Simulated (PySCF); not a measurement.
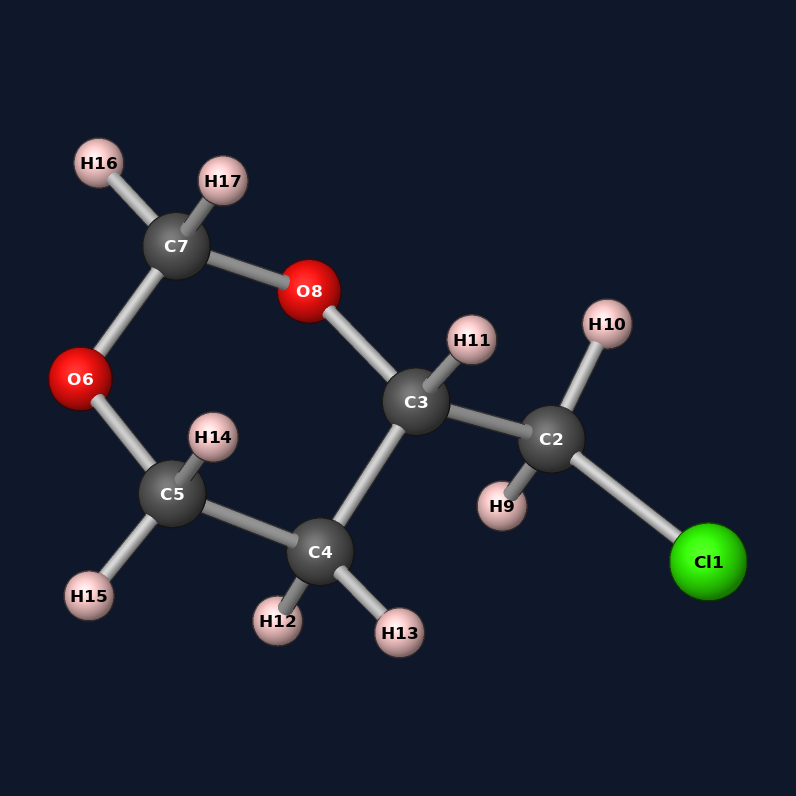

The questions are on isotropic NMR shieldings of the O atoms. Computed geometry: PBE0-D3(BJ)/def2-SVP optimisation. No frequency run is at hand to confirm it as a minimum. Properties computed with GIAO PBE0/pcSseg-1 NMR shielding, non-relativistic, IEF-PCM dichloromethane (PySCF 2.14.0).

Give the isotropic NMR shieldings of the O atoms atom by atom.

```csv
atom,σ (ppm)
O6,265.5
O8,245.7
```

Timing: the PBE0/pcSseg-1 NMR shielding run behind this (17 atoms in its input) needed 42 s of wall time on one thread (processor not recorded).
